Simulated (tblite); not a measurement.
## Run report: CH6BClSi, geometry relaxation

- system: CH6BClSi, SMILES CB([SiH3])Cl
- method: GFN1-xTB, R-SCC (tblite 0.8.0)

The geometry comes from this level: PBE0-D4/def2-TZVP.

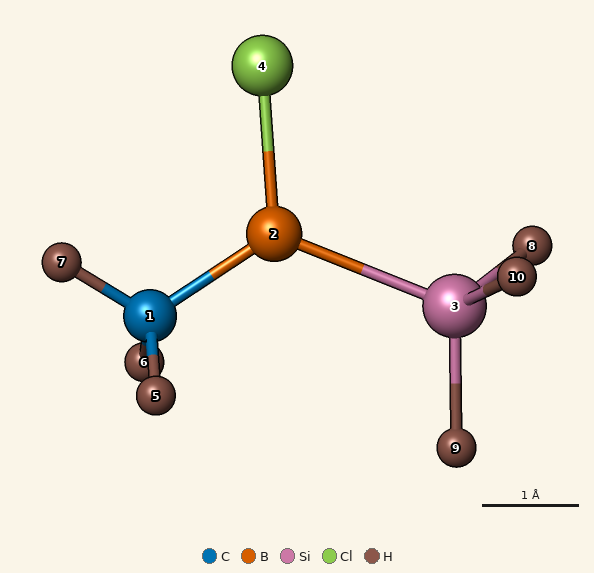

*The input geometry (ball-and-stick view, seen at a tilt; atoms are numbered from 1 in the order of the input).*

Bond lengths as drawn: B–C 1.55 Å, B–Cl 1.76 Å, B–Si 2.03 Å, C–H 1.09 to 1.10 Å and H–Si 1.49 Å.

### The input (xtb_job.py)
```python
import json
import numpy as np
from tblite.interface import Calculator
from tblite.interface import symbols_to_numbers
from scipy.optimize import minimize

symbols = list(map(str, np.loadtxt("start.xyz", skiprows=2, usecols=0, dtype=str, ndmin=1)))
numbers = np.array(symbols_to_numbers(symbols))
positions = np.loadtxt("start.xyz", skiprows=2, usecols=(1, 2, 3), ndmin=2) / 0.52917721

xtb = Calculator("GFN1-xTB", numbers, positions, charge=0, uhf=0)
xtb.set("verbosity", 0)
xtb.set("accuracy", 0.01)
last, frames, energies, grads = [None], [], [], []

def fun(x):
    xtb.update(x.reshape(-1, 3))
    last[0] = xtb.singlepoint(last[0])
    return float(last[0].get('energy')), last[0].get('gradient').ravel()

def show(x):
    e, g = fun(x)
    frames.append(x.reshape(-1, 3).tolist())
    energies.append(e)
    grads.append(g.reshape(-1, 3).tolist())
    print(f"{len(energies) - 1:4d} {e:16.9f} {np.abs(g).max():12.3e} {np.linalg.norm(g):12.3e}")

print("step      energy/Eh       max grad     grad norm")
show(positions.ravel())
opt = minimize(fun, positions.ravel(), jac=True, method="BFGS", callback=show, options={"gtol": 3e-05, "maxiter": 500})
print("converged:", opt.success, "-", opt.message)
fun(opt.x)
wfn = last[0]
final = opt.x.reshape(-1, 3)
print("final geometry (angstrom)")
for s, p in zip(symbols, final * 0.529177210903):
    print(f"{s:<2} {p[0]:12.6f} {p[1]:12.6f} {p[2]:12.6f}")
print(f"Total energy: {wfn.get('energy'):.8f} Eh")
eps = np.atleast_2d(wfn.get("orbital-energies")) * 27.211386
occ = np.atleast_2d(wfn.get("orbital-occupations"))
filled = occ.sum(axis=0) if eps.shape[0] == 1 else occ[0]
homo = np.nonzero(filled > 0.5)[0].max()
print("  MO   occupation   energy/eV")
for i in range(max(0, homo - 4), min(eps.shape[1], homo + 5)):
    print(f"{i + 1:4d} {filled[i]:10.4f} {eps[0, i]:12.4f}")
mu = wfn.get("dipole") * 2.541746
print(f"Dipole moment: {np.linalg.norm(mu):.4f} D, components " + " ".join(f"{c:.4f}" for c in mu))
q = wfn.get("charges")
print("Charges:", " ".join(f"{s}{i + 1}={c:+.4f}" for i, (s, c) in enumerate(zip(symbols, q))))
out = {k: np.asarray(wfn.get(k)).tolist() for k in ("energy", "gradient", "charges", "dipole", "orbital-energies", "orbital-occupations")}
out.update(symbols=symbols, positions=(positions * 0.529177210903).tolist(), final=final.tolist(), frames=frames, step_energies=energies, grads=grads, success=bool(opt.success))
json.dump(out, open("results.json", "w"))
```

### File start.xyz
```
10
start geometry
C     -0.588400     1.315500    -0.663400
B     -0.310400    -0.206800    -0.540800
Si     0.767900    -1.065900     0.944300
Cl    -0.967600    -1.307100    -1.745200
H      0.323400     1.898300    -0.494700
H     -1.258500     1.599000     0.160600
H     -1.052300     1.620900    -1.602400
H      0.003000    -2.179400     1.569400
H      1.146300    -0.093200     2.007300
H      2.019900    -1.632500     0.367700
```

Machine: 1 thread of Intel Xeon @ 2.50GHz (Skylake/Cascade Lake), 189 GiB of memory available, shared host.

Command:
```bash
python xtb_job.py
```

### Log
```
step      energy/Eh       max grad     grad norm
   0    -12.899935417    1.442e-02    3.084e-02
   1    -12.900712597    9.111e-03    2.066e-02
   2    -12.901507381    5.890e-03    1.205e-02
   3    -12.901659145    4.709e-03    9.675e-03
   4    -12.901803550    2.405e-03    5.922e-03
   5    -12.901848511    1.939e-03    5.183e-03
   6    -12.901903005    3.083e-03    4.975e-03
   7    -12.901940078    2.651e-03    4.578e-03
   8    -12.901975296    1.581e-03    4.220e-03
   9    -12.902006685    1.850e-03    4.417e-03
  10    -12.902046145    2.443e-03    4.888e-03
  11    -12.902088679    2.558e-03    4.972e-03
  12    -12.902128957    1.836e-03    4.630e-03
  13    -12.902165200    1.820e-03    4.421e-03
  14    -12.902201641    1.946e-03    4.579e-03
  15    -12.902239633    2.233e-03    4.760e-03
  16    -12.902278082    2.228e-03    4.510e-03
  17    -12.902310997    1.884e-03    3.953e-03
  18    -12.902337220    1.551e-03    3.864e-03
  19    -12.902367068    1.667e-03    4.561e-03
  20    -12.902415294    2.210e-03    6.036e-03
  21    -12.902495150    3.090e-03    7.877e-03
  22    -12.902624155    3.868e-03    9.621e-03
  23    -12.902804753    4.248e-03    1.057e-02
  24    -12.902944003    3.302e-03    8.935e-03
  25    -12.903075238    3.250e-03    6.719e-03
  26    -12.903157014    3.079e-03    7.410e-03
  27    -12.903285529    4.238e-03    9.328e-03
  28    -12.903475170    4.956e-03    1.087e-02
  29    -12.903653075    4.157e-03    1.019e-02
  30    -12.903757159    3.520e-03    7.487e-03
  31    -12.903846560    3.412e-03    7.704e-03
  32    -12.903910223    2.750e-03    6.570e-03
  33    -12.904011828    1.904e-03    5.219e-03
  34    -12.904131070    1.828e-03    3.996e-03
  35    -12.904178286    1.342e-03    2.885e-03
  36    -12.904198237    8.400e-04    1.729e-03
  37    -12.904202276    5.350e-04    1.317e-03
  38    -12.904205666    5.489e-04    1.174e-03
  39    -12.904209641    6.431e-04    1.390e-03
  40    -12.904214857    1.020e-03    1.748e-03
  41    -12.904221312    1.055e-03    1.866e-03
  42    -12.904227871    6.323e-04    1.552e-03
  43    -12.904232606    3.831e-04    1.199e-03
  44    -12.904235648    4.307e-04    1.216e-03
  45    -12.904238589    6.221e-04    1.344e-03
  46    -12.904242749    6.779e-04    1.388e-03
  47    -12.904247774    6.566e-04    1.215e-03
  48    -12.904251801    4.874e-04    9.736e-04
  49    -12.904253984    3.199e-04    8.969e-04
  50    -12.904255371    4.183e-04    8.692e-04
  51    -12.904256980    5.146e-04    8.772e-04
  52    -12.904259391    5.612e-04    1.042e-03
  53    -12.904262929    6.591e-04    1.369e-03
  54    -12.904267470    8.406e-04    1.586e-03
  55    -12.904271850    7.109e-04    1.382e-03
  56    -12.904274636    4.348e-04    9.280e-04
  57    -12.904276052    2.747e-04    7.509e-04
  58    -12.904277162    3.262e-04    8.139e-04
  59    -12.904278607    3.539e-04    9.172e-04
  60    -12.904280365    3.886e-04    9.002e-04
  61    -12.904281961    2.910e-04    7.750e-04
  62    -12.904283161    3.848e-04    7.760e-04
  63    -12.904284443    4.392e-04    9.350e-04
  64    -12.904286547    5.066e-04    1.187e-03
  65    -12.904290059    5.261e-04    1.428e-03
  66    -12.904295591    6.176e-04    1.522e-03
  67    -12.904301374    6.522e-04    1.230e-03
  68    -12.904303686    4.839e-04    8.919e-04
  69    -12.904305256    3.407e-04    7.651e-04
  70    -12.904306304    3.239e-04    7.993e-04
  71    -12.904307951    3.517e-04    8.434e-04
  72    -12.904310287    3.334e-04    7.913e-04
  73    -12.904311949    3.066e-04    5.675e-04
  74    -12.904312676    2.050e-04    3.786e-04
  75    -12.904312913    1.865e-04    3.252e-04
  76    -12.904313116    1.728e-04    2.879e-04
  77    -12.904313390    1.136e-04    2.241e-04
  78    -12.904313589    5.742e-05    1.367e-04
  79    -12.904313655    3.874e-05    7.620e-05
  80    -12.904313666    3.631e-05    6.392e-05
  81    -12.904313673    3.574e-05    6.086e-05
  82    -12.904313683    3.209e-05    5.771e-05
  83    -12.904313701    2.319e-05    5.195e-05
converged: True - Optimization terminated successfully.
final geometry (angstrom)
C     -0.679272     1.436788    -0.717796
B     -0.177352     0.006753    -0.328220
Si     0.786675    -1.127280     0.969311
Cl    -0.574495    -1.357339    -1.446946
H      0.155420     2.140507    -0.713935
H     -1.380336     1.792578     0.040764
H     -1.171814     1.487701    -1.687931
H     -0.121236    -2.153529     1.447983
H      1.360320    -0.496292     2.157215
H      1.885389    -1.781088     0.282353
Total energy: -12.90431370 Eh
  MO   occupation   energy/eV
   8     2.0000     -13.3989
   9     2.0000     -12.9717
  10     2.0000     -12.7382
  11     2.0000     -12.7371
  12     2.0000     -11.5082
  13     0.0000      -8.4213
  14     0.0000      -5.0793
  15     0.0000      -4.4560
  16     0.0000      -4.1424
Dipole moment: 2.1870 D, components -0.5763 2.0947 -0.2510
Charges: C1=-0.1836 B2=+0.2190 Si3=+0.1536 Cl4=-0.1240 H5=+0.0536 H6=+0.0564 H7=+0.0443 H8=-0.0699 H9=-0.0796 H10=-0.0699
```

### Trajectory as extended XYZ (Å, eV, eV/Å), 10 of the 84 frames kept, from step=0 to step=83
```
10
Properties=species:S:1:pos:R:3:forces:R:3 step=0 energy=-351.02513
C    -0.5884    1.3155   -0.6634   -0.2661   0.5784  -0.0262
B    -0.3104   -0.2068   -0.5408    0.5487  -0.4283   0.7416
Si    0.7679   -1.0659    0.9443   -0.0013  -0.1138  -0.0943
Cl   -0.9676   -1.3071   -1.7452   -0.1197  -0.1451  -0.2179
H     0.3234    1.8983   -0.4947   -0.0642  -0.0694  -0.1132
H    -1.2585    1.5990    0.1606    0.0302  -0.0220  -0.1538
H    -1.0523    1.6209   -1.6024    0.0422   0.0724   0.0588
H     0.0030   -2.1794    1.5694    0.3651   0.3752  -0.1852
H     1.1463   -0.0932    2.0073   -0.0895  -0.4038  -0.3294
H     2.0199   -1.6325    0.3677   -0.4454   0.1564   0.3196
10
Properties=species:S:1:pos:R:3:forces:R:3 step=9 energy=-351.08149
C    -0.5982    1.3294   -0.6602   -0.0031  -0.0031  -0.0294
B    -0.2947   -0.2050   -0.5131    0.0011   0.0410   0.0277
Si    0.7604   -1.0716    0.9268    0.0722  -0.0803   0.0817
Cl   -0.9575   -1.3059   -1.7338   -0.0065  -0.0415  -0.0295
H     0.3172    1.9038   -0.5139    0.0195   0.0609   0.0063
H    -1.2721    1.6146    0.1496   -0.0400   0.0700   0.0307
H    -1.0515    1.6231   -1.6018   -0.0596   0.0228  -0.0951
H     0.0396   -2.1635    1.5625    0.0021  -0.0241  -0.0156
H     1.1440   -0.1407    1.9827    0.0144  -0.0159   0.0206
H     1.9962   -1.6353    0.4040   -0.0001  -0.0297   0.0026
10
Properties=species:S:1:pos:R:3:forces:R:3 step=18 energy=-351.09048
C    -0.6172    1.3516   -0.6738    0.0221   0.0018   0.0180
B    -0.2892   -0.1804   -0.4859    0.0024   0.0798   0.0061
Si    0.7723   -1.0956    0.9342    0.0092  -0.0063   0.0188
Cl   -0.9288   -1.3061   -1.7035    0.0148  -0.0292   0.0154
H     0.2888    1.9443   -0.5423    0.0654   0.0240  -0.0242
H    -1.2916    1.6750    0.1214   -0.0566  -0.0325   0.0456
H    -1.0726    1.6215   -1.6251   -0.0022  -0.0788  -0.0282
H     0.0506   -2.1985    1.5550   -0.0281   0.0338  -0.0469
H     1.1660   -0.1854    2.0048    0.0220  -0.0239   0.0372
H     2.0051   -1.6777    0.4180   -0.0490   0.0313  -0.0419
10
Properties=species:S:1:pos:R:3:forces:R:3 step=28 energy=-351.12145
C    -0.6569    1.4321   -0.7100    0.0644  -0.2549  -0.0014
B    -0.2227   -0.0365   -0.3408    0.0662   0.2449   0.1293
Si    0.7927   -1.1139    0.9792   -0.0217  -0.1333  -0.1295
Cl   -0.7463   -1.3097   -1.4757   -0.0088  -0.2427  -0.0877
H     0.1973    2.1093   -0.6891    0.0092   0.0138  -0.0115
H    -1.3682    1.8034    0.0282   -0.0370   0.0214   0.0242
H    -1.1228    1.4670   -1.6930   -0.0287   0.1668  -0.0072
H    -0.0210   -2.2373    1.4173   -0.0578   0.0784   0.0454
H     1.2946   -0.4290    2.1617    0.0296  -0.0033   0.0614
H     1.9366   -1.7366    0.3250   -0.0154   0.1088  -0.0230
10
Properties=species:S:1:pos:R:3:forces:R:3 step=37 energy=-351.14123
C    -0.6643    1.4383   -0.7256   -0.0007  -0.0059   0.0019
B    -0.2030   -0.0004   -0.3145    0.0026   0.0166   0.0213
Si    0.7861   -1.1285    0.9713   -0.0018   0.0196   0.0062
Cl   -0.6737   -1.3680   -1.3979    0.0275  -0.0019  -0.0073
H     0.1787    2.1316   -0.7133    0.0120  -0.0162   0.0088
H    -1.3748    1.8113    0.0158   -0.0066  -0.0015  -0.0006
H    -1.1381    1.4863   -1.7049   -0.0149   0.0074  -0.0064
H    -0.0760   -2.2092    1.4105    0.0035  -0.0090   0.0029
H     1.3221   -0.5130    2.1850   -0.0020   0.0158  -0.0156
H     1.9262   -1.6997    0.2764   -0.0196  -0.0249  -0.0112
10
Properties=species:S:1:pos:R:3:forces:R:3 step=46 energy=-351.14233
C    -0.6683    1.4374   -0.7249    0.0066   0.0011   0.0182
B    -0.2072    0.0002   -0.3131    0.0097   0.0005   0.0121
Si    0.7830   -1.1282    0.9701    0.0002   0.0319   0.0153
Cl   -0.6510   -1.3709   -1.4023    0.0020  -0.0215  -0.0349
H     0.1826    2.1209   -0.7057   -0.0053   0.0100  -0.0122
H    -1.3752    1.8121    0.0186   -0.0131   0.0098   0.0038
H    -1.1420    1.4947   -1.7042    0.0057  -0.0073   0.0056
H    -0.0748   -2.2079    1.4185   -0.0130  -0.0041   0.0120
H     1.3229   -0.4989    2.1759    0.0053  -0.0111  -0.0172
H     1.9131   -1.7107    0.2700    0.0020  -0.0093  -0.0028
10
Properties=species:S:1:pos:R:3:forces:R:3 step=55 energy=-351.14313
C    -0.6727    1.4379   -0.7205   -0.0089  -0.0070   0.0057
B    -0.2070    0.0020   -0.3097    0.0251  -0.0128   0.0073
Si    0.7802   -1.1296    0.9732   -0.0014   0.0256  -0.0078
Cl   -0.6186   -1.3660   -1.4193   -0.0011   0.0082   0.0007
H     0.1762    2.1238   -0.7084    0.0088   0.0032  -0.0063
H    -1.3807    1.8190    0.0178   -0.0117  -0.0031   0.0308
H    -1.1469    1.4868   -1.6987   -0.0073   0.0072  -0.0366
H    -0.0857   -2.1979    1.4334   -0.0121  -0.0030   0.0059
H     1.3401   -0.5019    2.1693   -0.0025  -0.0025   0.0022
H     1.8983   -1.7252    0.2657    0.0110  -0.0159  -0.0019
10
Properties=species:S:1:pos:R:3:forces:R:3 step=65 energy=-351.14362
C    -0.6784    1.4368   -0.7195    0.0137   0.0094   0.0066
B    -0.1979    0.0046   -0.3147    0.0228  -0.0182   0.0181
Si    0.7827   -1.1287    0.9728   -0.0071   0.0249  -0.0069
Cl   -0.5967   -1.3588   -1.4325   -0.0036  -0.0185  -0.0056
H     0.1671    2.1264   -0.7117    0.0220   0.0212   0.0022
H    -1.3819    1.8123    0.0262   -0.0166  -0.0032   0.0066
H    -1.1545    1.4862   -1.6970   -0.0271   0.0003  -0.0133
H    -0.0990   -2.1795    1.4440   -0.0125  -0.0098  -0.0046
H     1.3510   -0.5048    2.1671   -0.0008   0.0072  -0.0046
H     1.8909   -1.7456    0.2681    0.0092  -0.0133   0.0016
10
Properties=species:S:1:pos:R:3:forces:R:3 step=74 energy=-351.14424
C    -0.6793    1.4365   -0.7179    0.0017   0.0000  -0.0002
B    -0.1775    0.0062   -0.3291   -0.0105  -0.0004   0.0081
Si    0.7865   -1.1265    0.9698    0.0021  -0.0045  -0.0018
Cl   -0.5763   -1.3578   -1.4471    0.0023   0.0026   0.0012
H     0.1565    2.1389   -0.7127   -0.0020   0.0043  -0.0052
H    -1.3806    1.7937    0.0399    0.0030  -0.0057   0.0020
H    -1.1715    1.4882   -1.6882    0.0041   0.0005  -0.0001
H    -0.1197   -2.1546    1.4480   -0.0007   0.0031  -0.0008
H     1.3602   -0.4967    2.1585   -0.0030   0.0016  -0.0036
H     1.8851   -1.7791    0.2817    0.0029  -0.0016   0.0003
10
Properties=species:S:1:pos:R:3:forces:R:3 step=83 energy=-351.14426
C    -0.6793    1.4368   -0.7178    0.0001   0.0001  -0.0001
B    -0.1774    0.0067   -0.3282   -0.0006   0.0001   0.0001
Si    0.7867   -1.1273    0.9693    0.0009  -0.0010  -0.0006
Cl   -0.5745   -1.3573   -1.4469    0.0003   0.0004   0.0001
H     0.1554    2.1405   -0.7139   -0.0004   0.0000  -0.0002
H    -1.3803    1.7926    0.0408    0.0006  -0.0001  -0.0002
H    -1.1718    1.4877   -1.6879    0.0002  -0.0005   0.0008
H    -0.1212   -2.1535    1.4480    0.0004   0.0009   0.0003
H     1.3603   -0.4963    2.1572   -0.0012  -0.0001   0.0000
H     1.8854   -1.7811    0.2823   -0.0003   0.0001  -0.0002
```

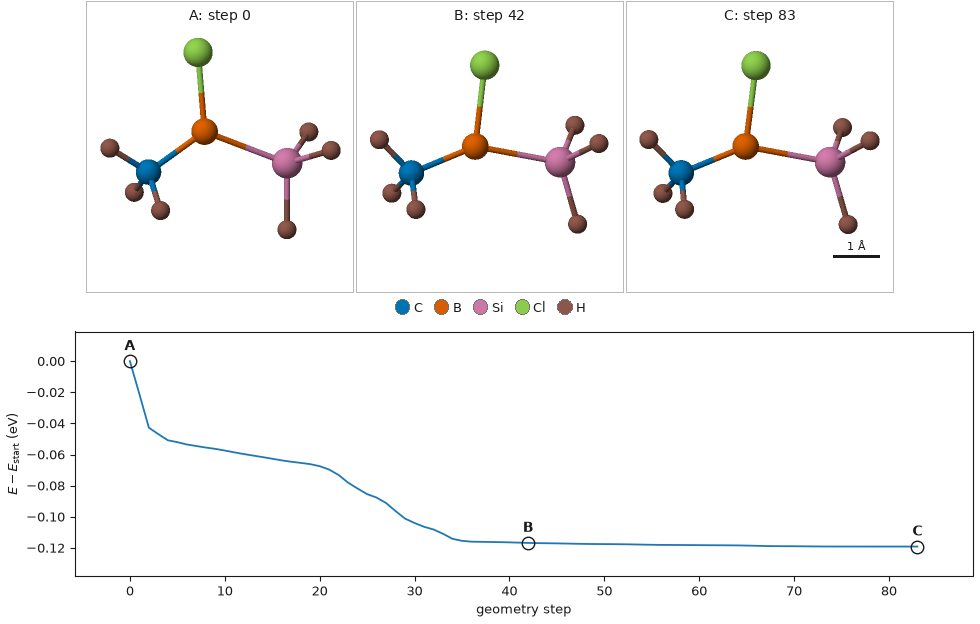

*Frames of the relaxation (ball-and-stick view, seen at a tilt) above the curves, on which the letters mark them (steps are counted from 0).*

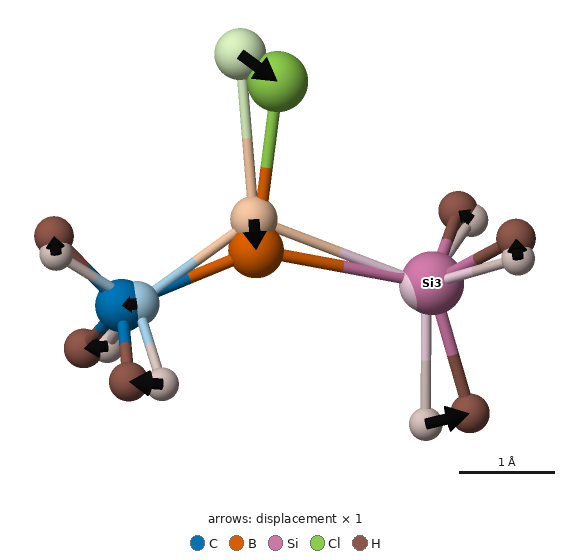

*Start (faint) and end (solid) with the displacements as black arrows, at true length (ball-and-stick view, seen at a tilt). The two geometries are laid on each other by the best rigid fit.*

The energy falls by 0.119 eV in 83 geometry steps. Largest force component: 0.74 eV/Å at the start, 0.0012 eV/Å at the end. The atom that moves furthest after the best rigid fit is Cl4 (0.49 Å). Largest moves by element: Cl 0.49 Å, H 0.48 Å, B 0.33 Å, C 0.16 Å, Si 0.07 Å. Among the contacts that change: B2–Si3 2.026 → 1.975 Å, B2–Cl4 1.759 → 1.808 Å, Si3–H10 1.490 → 1.451 Å, Si3–H9 1.490 → 1.462 Å. Among the angles that change: C1–B2–Si3 124.7° → 147.7°, Si3–B2–Cl4 115.8° → 94.6°, B2–Si3–H9 112.4° → 118.5°. (Atoms are counted from 1 in the order of the input.)

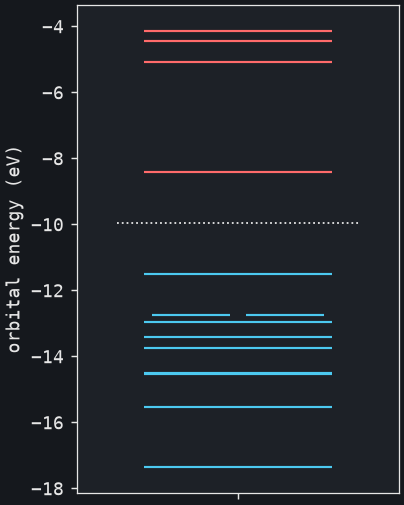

*Orbital energies near the frontier; the dotted line parts filled from empty levels, and levels within 0.02 eV of each other stand side by side.*

Highest filled −11.51 eV, lowest empty −8.42 eV, 3.09 eV apart.

### Key numbers

- outcome: converged
- total energy: −12.904314 hartree
- basis functions: 38
- largest force: 0.001 eV/Å
- HOMO: −11.51 eV
- LUMO: −8.42 eV
- dipole moment: 2.19 D
- wall time: 2.9 s
- peak memory: 0.085 GiB
